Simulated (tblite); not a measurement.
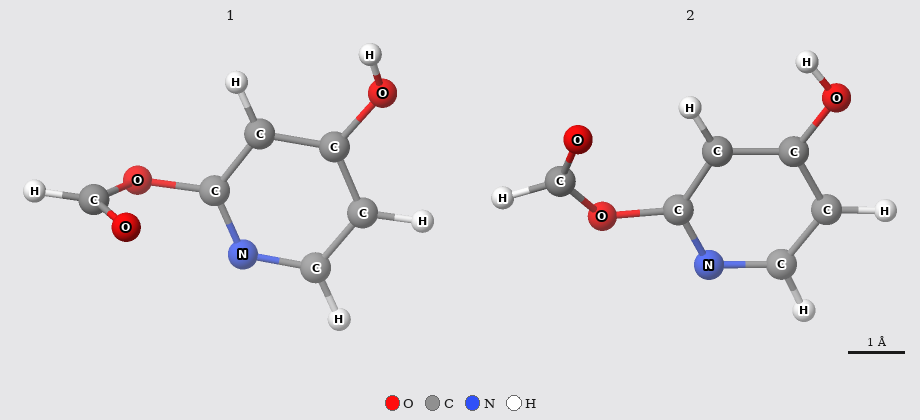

Two geometries of C6H5NO3, drawn at one scale. One is the start of a relaxation, the other its converged end. The picture is a ball-and-stick view, seen at a tilt.

These are results of GFN2-xTB geometry optimisation, gas phase (tblite), not measurements. 

> Which of the two is the end point?

Structure 2 is the relaxed one. The energy falls by 23.5 kcal/mol in 131 geometry steps. The atom that moves furthest after the best rigid fit is an O atom (1.60 Å). By element the largest moves are O 1.60 Å, H 0.62 Å, C 0.40 Å, N 0.22 Å. Among the contacts that change: C–O 1.273 → 1.195 Å, C–O 1.378 → 1.324 Å, H–O 1.014 → 0.966 Å, C–O 1.384 → 1.345 Å. Among the angles between lasting bonds that change: O–C–H 122.0° → 107.4°, C–O–H 125.0° → 110.6°, O–C–O 116.8° → 128.8°. Groups turn about C–O by about 70°, C–O by about 25°. Cost: 0.85 s on 1 thread of Arm Neoverse V1, with other jobs on the host.
